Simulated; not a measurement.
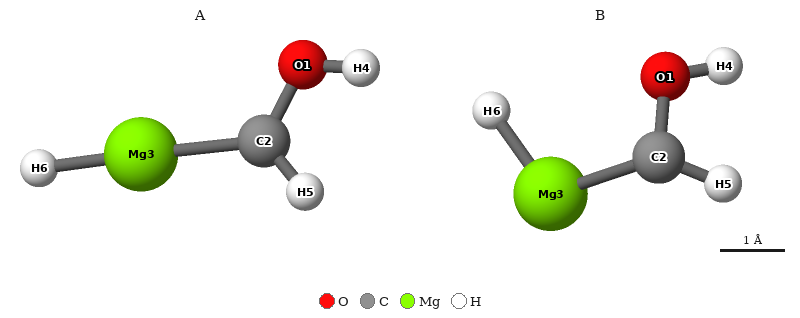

Two geometries of CH$_{3}$MgO (multiplicity 2), drawn at one scale. One is the start of a relaxation, the other its converged end. Style: ball-and-stick. Shown at a tilt.

Theory: UKS LDA/def2-SVP. Set-up: collinear spin; force threshold 0.015 eV/Å; at most 40 steps.

> Which of the two is the end point?

Structure A is the relaxed one. The run was meant to prepare an end point of a later path (torsion) calculation, from a guessed geometry; whether the relaxed structure still is that end point isn't judged here. H6 moves most after the best rigid fit: 1.23 Å. Largest moves by element: H 1.23 Å, Mg 0.64 Å, O 0.62 Å, C 0.54 Å. Near-neighbour distances that change, for instance: C2–Mg3 2.086 → 2.053 Å, C2–H5 1.099 → 1.117 Å, O1–C2 1.374 → 1.356 Å, O1–H4 0.973 → 0.978 Å. Among the angles between lasting bonds that change: C2–Mg3–H6 113.5° → 178.5°, O1–C2–Mg3 97.7° → 120.1°, O1–C2–H5 105.0° → 113.3°. Over 9 geometry steps the energy falls by 19.4 kcal/mol. Largest force component: 0.99 eV/Å at the start, 0.014 eV/Å at the end. Cost: 14 s on 1 thread of Intel(R) Xeon(R) Processor @ 2.70GHz, on a shared host, peak memory 0.15 GiB.
